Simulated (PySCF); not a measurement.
# B(AsH3)F3: geometry, NMR shifts, electronic excitations, spin-spin couplings and core binding energies

What NMR shifts, electronic excitations, spin-spin couplings and core binding energies should B(AsH3)F3 (`FB(F)(F)<-[AsH3]`) show?

The runs use PySCF 2.14.0, with density-fitted response routines of our own; the level of theory stands in each step. All values are computed, except where a source is named. Atoms are numbered from 0 throughout.

## Step 1: Starting geometry

8 atoms, charge 0, multiplicity 1; geometry from: GFN1-xTB. The atoms were then displaced at random by about 0.03 Å, so the start is not that level's minimum.

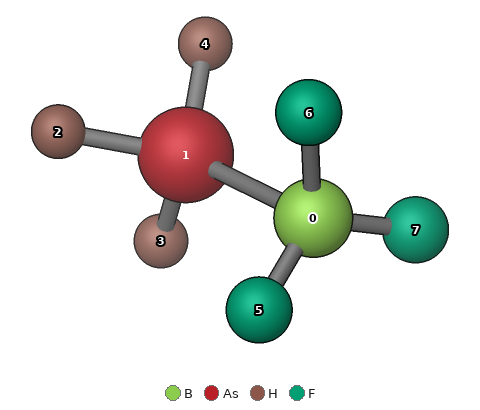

As it starts; boron green, arsenic red, hydrogen brown, fluorine teal, atoms numbered; sticks join atoms by distance.

## Step 2: Relaxing the molecule at PBE0-D3(BJ)/def2-SVP

What the job is given:

```
{"job": {"xc": "PBE0", "basis": "def2-SVP", "d3": "d3bj", "grid": 1, "maxiter": 40, "shake": 0.03, "kind": "geom"}, "charge": 0, "multiplicity": 1}
B      0.056460    -0.065690    -1.305660
As    -0.012620    -0.013620     0.934350
H      0.677860     0.992510     1.696320
H      0.618070    -1.148720     1.670570
H     -1.246580     0.092370     1.677710
F      1.304630    -0.007410    -1.591600
F     -0.609910     1.166450    -1.575060
F     -0.649690    -1.101560    -1.590330
```

The run is started by

```sh
$ OMP_NUM_THREADS=1 python probes_run.py task.json out
```

One launch serves the whole session: the jobs run in the order shown.

Log:

```text
step   0  E = -2561.08928107  max force = 0.082722
step   1  E = -2561.10398391  max force = 0.037352
step   2  E = -2561.10666962  max force = 0.008656
step   3  E = -2561.10729688  max force = 0.007594
step   4  E = -2561.10775842  max force = 0.010578
step   5  E = -2561.10864058  max force = 0.008922
step   6  E = -2561.10923117  max force = 0.007134
step   7  E = -2561.10957221  max force = 0.003393
step   8  E = -2561.10971689  max force = 0.002885
step   9  E = -2561.10972936  max force = 0.001110
step  10  E = -2561.10970335  max force = 0.001789
step  11  E = -2561.10969320  max force = 0.002783
step  12  E = -2561.10971479  max force = 0.002390
step  13  E = -2561.10973545  max force = 0.001183
step  14  E = -2561.10974788  max force = 0.000658
step  15  E = -2561.10975579  max force = 0.000651
step  16  E = -2561.10976193  max force = 0.000616
step  17  E = -2561.10976779  max force = 0.000536
step  18  E = -2561.10977244  max force = 0.000459
step  19  E = -2561.10977585  max force = 0.000429
optimisation converged
```

It took 67 s on 1 thread of Arm Neoverse V2, shared host; peak memory 0.4 GiB.

Relaxation path:

| step | energy from step 0 (eV) | largest force component (eV/Å) |
| --- | --- | --- |
| 0 | 0.0000 | 4.2537 |
| 1 | -0.4001 | 1.9207 |
| 2 | -0.4732 | 0.4451 |
| 3 | -0.4902 | 0.3905 |
| 4 | -0.5028 | 0.5439 |
| 5 | -0.5268 | 0.4588 |
| 6 | -0.5429 | 0.3668 |
| 7 | -0.5522 | 0.1745 |
| 8 | -0.5561 | 0.1484 |
| 9 | -0.5564 | 0.0571 |
| 10 | -0.5557 | 0.0920 |
| 11 | -0.5554 | 0.1431 |
| 12 | -0.5560 | 0.1229 |
| 13 | -0.5566 | 0.0608 |
| 14 | -0.5569 | 0.0338 |
| 15 | -0.5571 | 0.0335 |
| 16 | -0.5573 | 0.0317 |
| 17 | -0.5575 | 0.0276 |
| 18 | -0.5576 | 0.0236 |
| 19 | -0.5577 | 0.0221 |

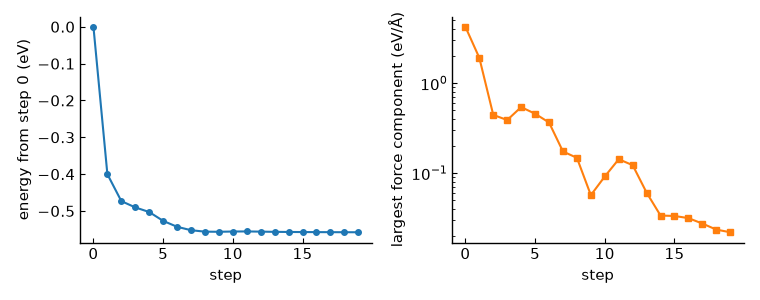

Energy and largest force along the relaxation.

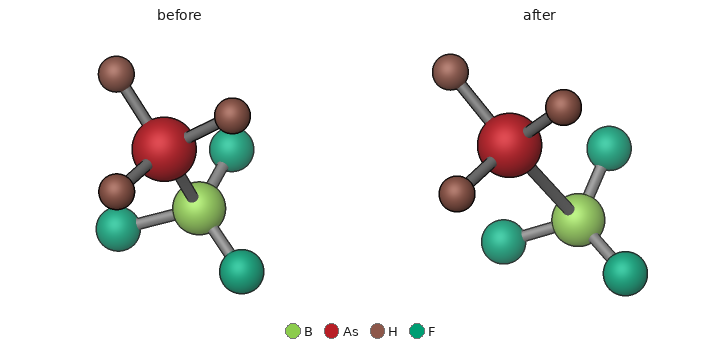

Before and after, at one scale.

Close pairs (by a distance rule), those that changed most:

| bond | before (Å) | after (Å) | change (Å) |
| --- | --- | --- | --- |
| B0–As1 | 2.242 | 3.061 | +0.819 |
| B0–F6 | 1.426 | 1.314 | -0.112 |
| As1–H2 | 1.439 | 1.520 | +0.081 |
| As1–H4 | 1.444 | 1.520 | +0.075 |
| B0–F5 | 1.282 | 1.315 | +0.033 |
| B0–F7 | 1.286 | 1.315 | +0.029 |
| As1–H3 | 1.493 | 1.519 | +0.027 |

The end geometry stands in the next job.

| at the end point | value |
| --- | --- |
| rotational constants (GHz, main isotopes) | 4.894, 1.230, 1.229 |
| dipole moment (D) | 1.49 |

The optimised geometry no longer has the bonds of the starting formula, so what follows describes that rearranged structure.

## Step 3: Shielding tensors: PBE0/pcSseg-1

What the job is given:

```
{"job": {"kind": "nmr", "xc": "PBE0", "basis": "pcSseg-1"}, "charge": 0, "multiplicity": 1}
B      0.185934    -0.239363    -1.805333
As    -0.104106     0.131167     1.218822
H      0.516315     1.326816     1.922879
H      0.414828    -0.865590     2.241330
H     -1.446837     0.292520     1.912064
F      1.498321    -0.207377    -1.731423
F     -0.481155     0.869099    -2.036219
F     -0.445080    -1.392941    -1.805819
```

Method: GIAO PBE0/pcSseg-1 NMR shielding, non-relativistic, gas phase.

Log:

```text
coarse grid: 35832 points
cycle   1  E = -2561.2835372962  dE = -5.085e-01  |g| = 9.743e-01  |ddm| = 2.394e+00
cycle   2  E = -2561.2304975625  dE =  5.304e-02  |g| = 1.080e+00  |ddm| = 7.485e-01
cycle   3  E = -2561.3724154075  dE = -1.419e-01  |g| = 1.248e-01  |ddm| = 4.745e-01
cycle   4  E = -2561.3744102774  dE = -1.995e-03  |g| = 2.912e-02  |ddm| = 5.868e-02
cycle   5  E = -2561.3744702258  dE = -5.995e-05  |g| = 3.849e-03  |ddm| = 1.291e-02
cycle   6  E = -2561.3744726264  dE = -2.401e-06  |g| = 8.290e-04  |ddm| = 5.783e-03
final grid: 75216 points
cycle   7  E = -2561.3744119180  dE = -4.906e-08  |g| = 9.544e-04  |ddm| = 2.302e-03
cycle   8  E = -2561.3744119164  dE =  1.588e-09  |g| = 1.147e-03  |ddm| = 2.087e-03
cycle   9  E = -2561.3744120830  dE = -1.666e-07  |g| = 6.602e-05  |ddm| = 9.478e-04
cycle  10  E = -2561.3744120845  dE = -1.507e-09  |g| = 1.340e-05  |ddm| = 9.531e-05
cycle  11  E = -2561.3744120845  dE = -2.274e-11  |g| = 2.139e-06  |ddm| = 6.069e-06
converged SCF energy = -2561.3744120845

GIAO shielding tensors (ppm)
atom      isotropic    diamagn.    paramagn.     s11        s22        s33       span
  0 B       89.792     192.545    -102.753     82.389     93.409     93.577     11.188
  1 As    1878.219    2878.267   -1000.048   1807.503   1913.180   1913.974    106.471
  2 H       28.637      28.937      -0.300     22.332     22.667     40.913     18.581
  3 H       28.648      28.903      -0.255     22.271     22.675     40.999     18.728
  4 H       28.640      28.913      -0.272     22.275     22.672     40.973     18.699
  5 F      291.467     467.356    -175.889    161.955    342.627    369.819    207.863
  6 F      290.964     467.465    -176.502    161.514    341.609    369.769    208.255
  7 F      291.749     467.224    -175.475    161.953    343.693    369.601    207.648
```

Wall time 11 s (1 thread of Arm Neoverse V2, shared host); peak memory 0.77 GiB.

The references, computed at this level on geometries of the same kind, shield at (ppm): 1H TMS 31.27, 19F CFCl3 177.2, 11B BF3·OEt2 100.7, 75As AsH3 1910. Their shielding less the atom's gives the shift. The references are single molecules in the gas phase, so shifts against H2O, NH3, PH3, H3PO4 or CFCl3 are not on the usual liquid scales and can be off by tens of ppm. Shifts against hydride references such as AlH4− lie on their own scale. Each atom is listed at this fixed geometry, with no averaging over motion; a spectrum would average atoms that exchange fast.

| atoms | σ (ppm) | δ (ppm) |
| --- | --- | --- |
| H2 | 28.64 | 2.63 |
| H4 | 28.64 | 2.63 |
| H3 | 28.65 | 2.62 |
| B0 | 89.8 | 10.9 |
| As1 | 1878 | 32 |
| F6 | 291.0 | -113.7 |
| F5 | 291.5 | -114.2 |
| F7 | 291.7 | -114.5 |

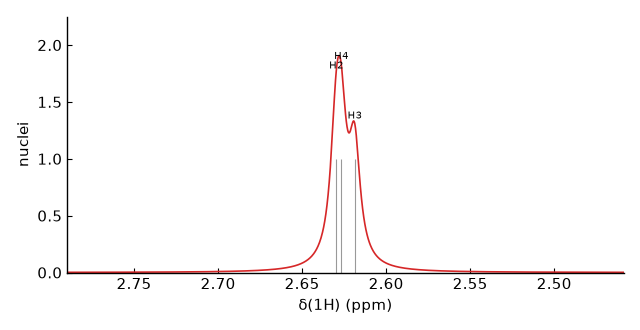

1H lines at the computed shifts, without couplings. Lines are broadened to a width of 0.01 ppm (Lorentzian).

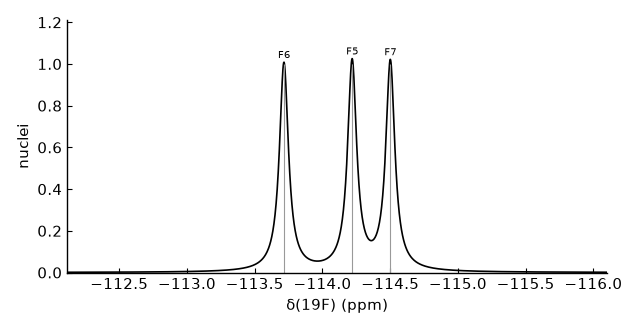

19F lines at the computed shifts, without couplings. Lines are broadened to a width of 0.08 ppm (Lorentzian).

The run also stored atomic charges by several schemes (e):

| atoms | Mulliken | IAO | Hirshfeld | ESP fit |
| --- | --- | --- | --- | --- |
| B0 | 0.89 | 0.90 | 0.34 | 0.90 |
| As1 | -0.20 | 0.11 | 0.15 | 0.00 |
| F5 | -0.30 | -0.32 | -0.15 | -0.33 |
| F6 | -0.30 | -0.32 | -0.15 | -0.33 |
| F7 | -0.30 | -0.32 | -0.15 | -0.33 |

IAO charges:

| atom | value (e) |
| --- | --- |
| B0 | 0.90 |
| As1 | 0.11 |
| H2 | -0.01 |
| H3 | -0.01 |
| H4 | -0.01 |
| F5 | -0.32 |
| F6 | -0.32 |
| F7 | -0.32 |

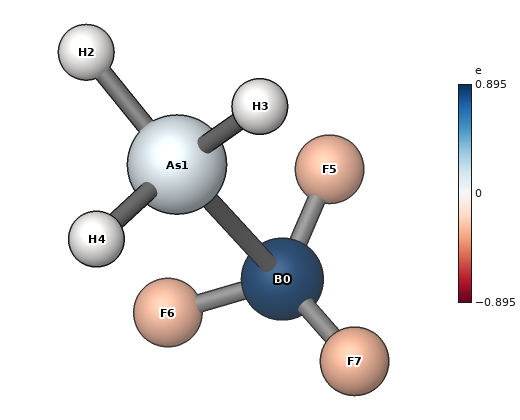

IAO charges, as colours on the atoms.

Mayer bond orders: B0–As1 0.05, B0–F5 1.09, B0–F6 1.09, B0–F7 1.09.

The fields below are evaluated on a grid from the run's orbitals.

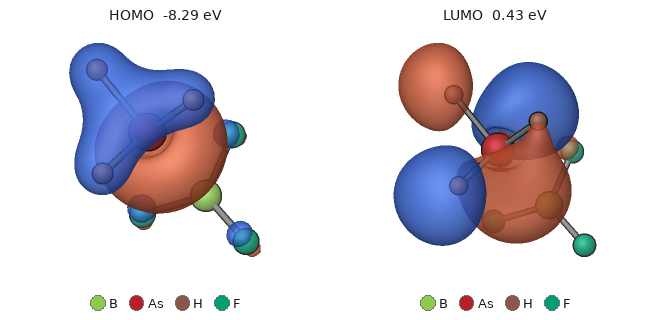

Frontier orbitals at PBE0/pcSseg-1; each surface holds 70 % of the orbital's density, blue and red mark the sign.

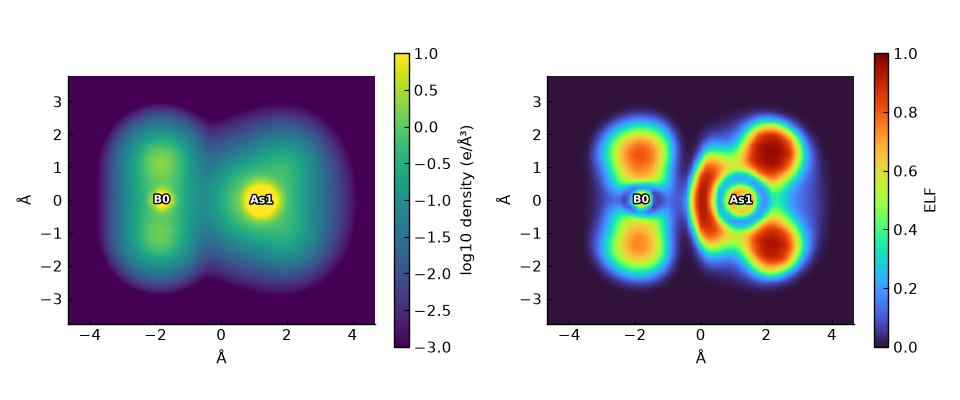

Density (left) and ELF (right) in a plane through or near 2 of the atoms.

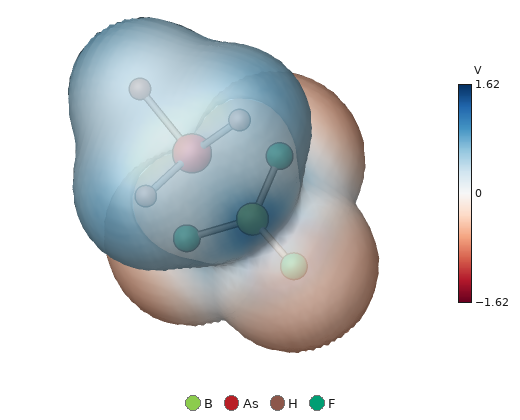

The potential that a unit positive charge feels on the 0.002 e/bohr³ surface, from -0.61 V near F7 to 1.62 V near B0.

(Part 1 of 2 ends here.)
